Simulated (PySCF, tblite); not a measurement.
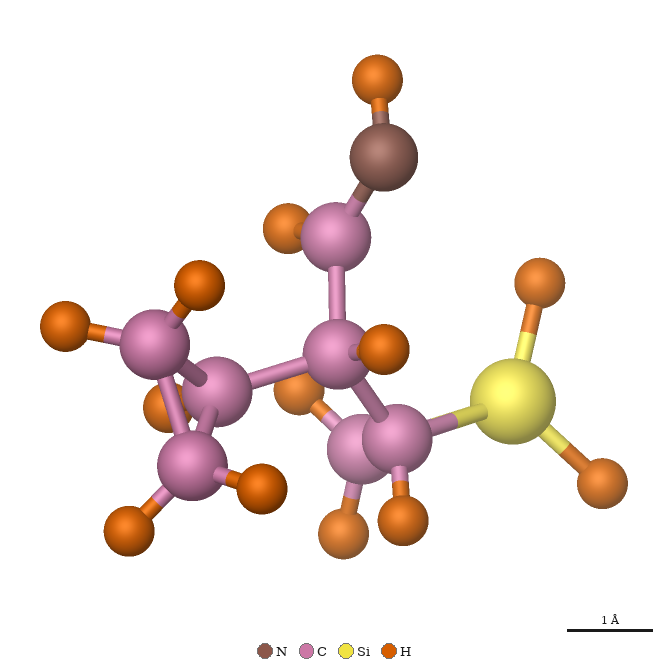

Rendered structure (ball-and-stick style). Every bond is drawn as one stick, whatever its order.

Computed geometry: GFN2-xTB optimisation. A GFN2-xTB frequency run at this geometry shows a minimum.

> Which formula does it have?

C₇H₁₃NSi, 22 atoms: 7 carbon, 13 hydrogen, 1 nitrogen and 1 silicon.

> Count the bonded pairs by element.

10 C–H, 7 C–C, 2 C–Si, 2 Si–H, 1 N–H, 1 C–N.

> Name some functional groups or characteristic bonds that it holds.

Among them: imine, Si–H bond.

> Describe its rings.

Independent rings (smallest set): 2 of 3 members.

More results for the same structure follow; atom numbers are the same in all pictures, views and colours differ.

## Symmetry

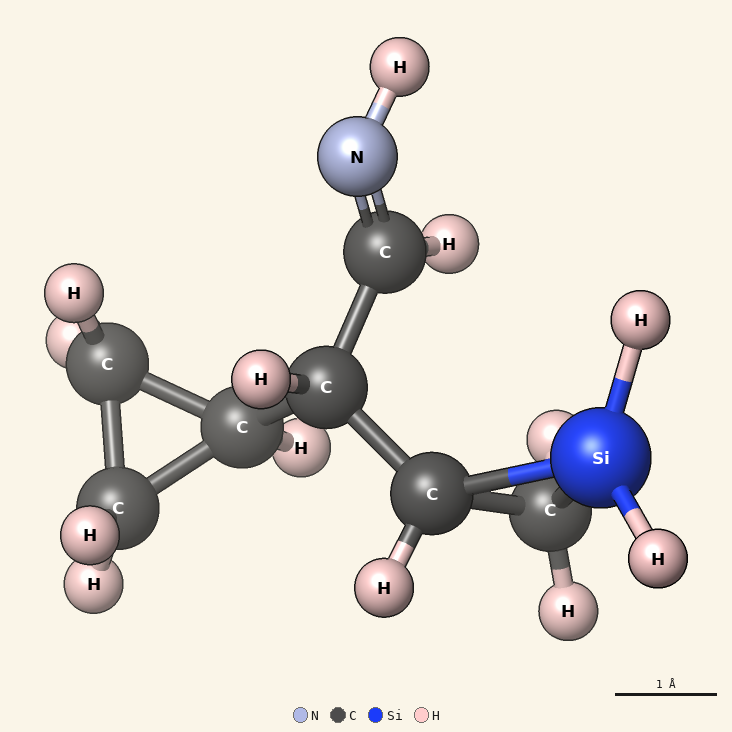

Depth is shown by fading: the farther an atom, the more it takes the colour of the background. A GFN2-xTB frequency run at this geometry shows a minimum. Masses are those of the most abundant isotopes; constants are for the rigid equilibrium geometry.

> What kind of rotor is it, and what are its rotational constants in cm⁻¹?

An asymmetric top (C1): A = 0.0721, B = 0.0309, C = 0.0241 cm⁻¹. Ray's parameter κ is −0.72, nearer the prolate limit.

## Electronic properties

A GFN2-xTB frequency run at this geometry shows a minimum. Method: PBE0/pcSseg-1, gas phase (PySCF 2.14.0).

> Give the dipole moment at this level.

1.66 D.

> What is the LUMO energy (Kohn–Sham orbital)?

−0.06 eV.

> Give the HOMO energy (Kohn–Sham orbital) at this level.

−6.75 eV.

## Ring current

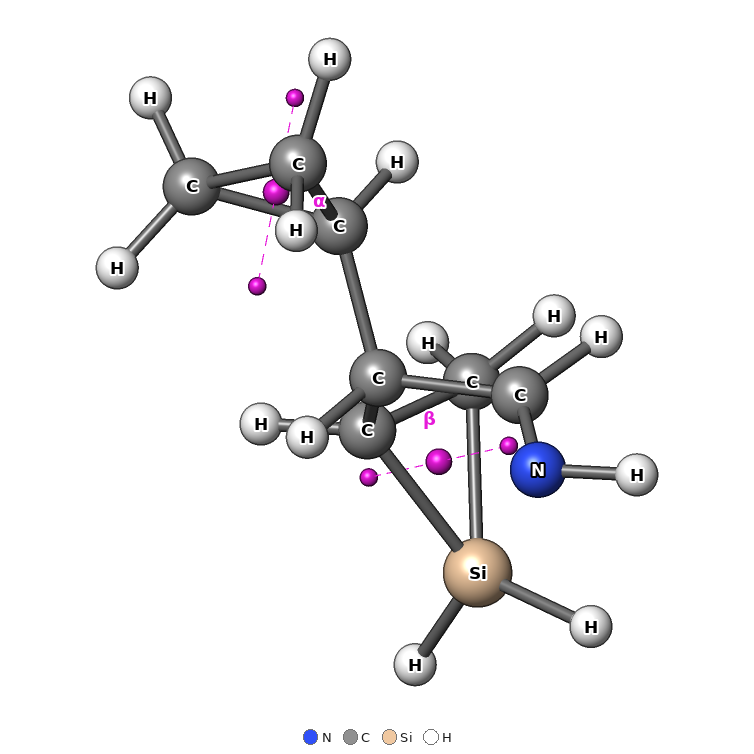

The small points mark where nucleus-independent chemical shifts (NICS) were computed: at the centre of each lettered ring and 1 Å above and below it. A GFN2-xTB frequency run at this geometry shows a minimum. Properties computed with GIAO PBE0/pcSseg-1 NMR shielding, non-relativistic, gas phase (PySCF 2.14.0).

Give NICS(0), NICS(1) and the out-of-plane component NICS(1)zz for each ring (means of the two sides).

```tsv
ring	members	NICS(0)	NICS(1)	NICS(1)zz
α	C3	−43.6	−8.5	−22.3
β	C2Si	−27.6	−8.2	−16.9
```

Values in ppm.

## NMR shielding

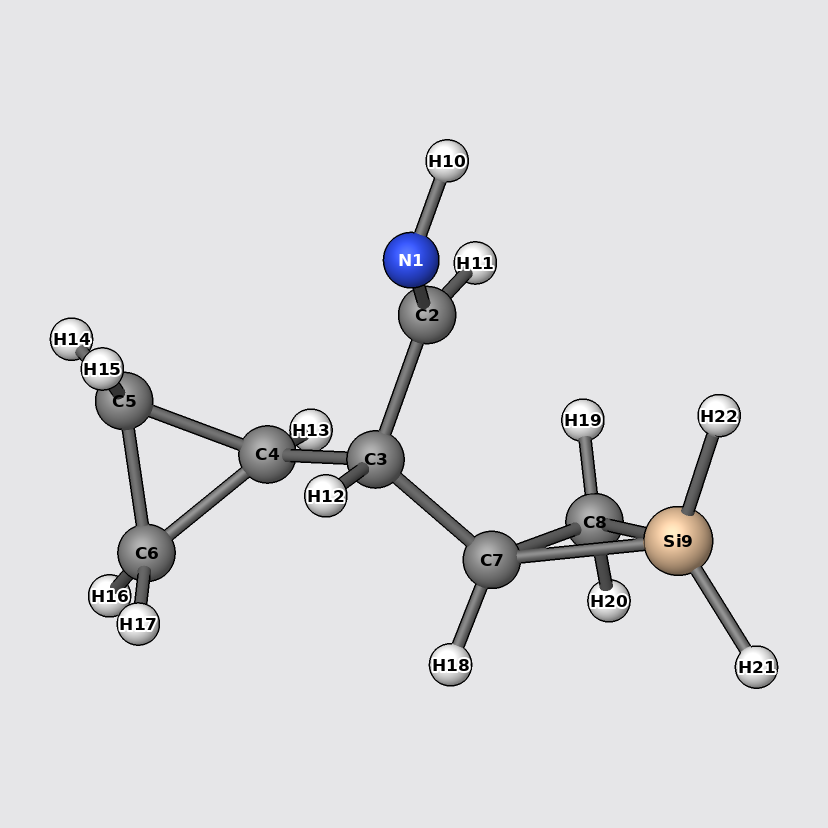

The questions are on isotropic NMR shieldings of the H atoms. A GFN2-xTB frequency run at this geometry shows a minimum. Method: GIAO PBE0/pcSseg-1 NMR shielding, non-relativistic, gas phase (PySCF 2.14.0).

> Which H atom is the most shielded (lowest chemical shift)?

H15 (31.43 ppm).

> Which H atom is the least shielded (highest chemical shift)?

H10 (20.95 ppm).

> How wide is the range of H shifts?

10.48 ppm.

List the isotropic NMR shieldings of the H atoms.

```tsv
atom	σ (ppm)
H10	20.95
H11	23.63
H12	30.01
H13	30.60
H14	31.25
H15	31.43
H16	31.07
H17	31.40
H18	30.13
H19	30.97
H20	30.95
H21	29.10
H22	29.25
```

The geometry is semi-empirical. Around Si such bond lengths and angles can be off by a tenth of an ångström or more and by several degrees, and values that hang on the shape move with them.

Wall times with 22 atoms in the input: PBE0/pcSseg-1 NMR shielding in PySCF, 95 s, on one thread of Arm Neoverse N1. The hosts were shared with other jobs, which can slow a run.
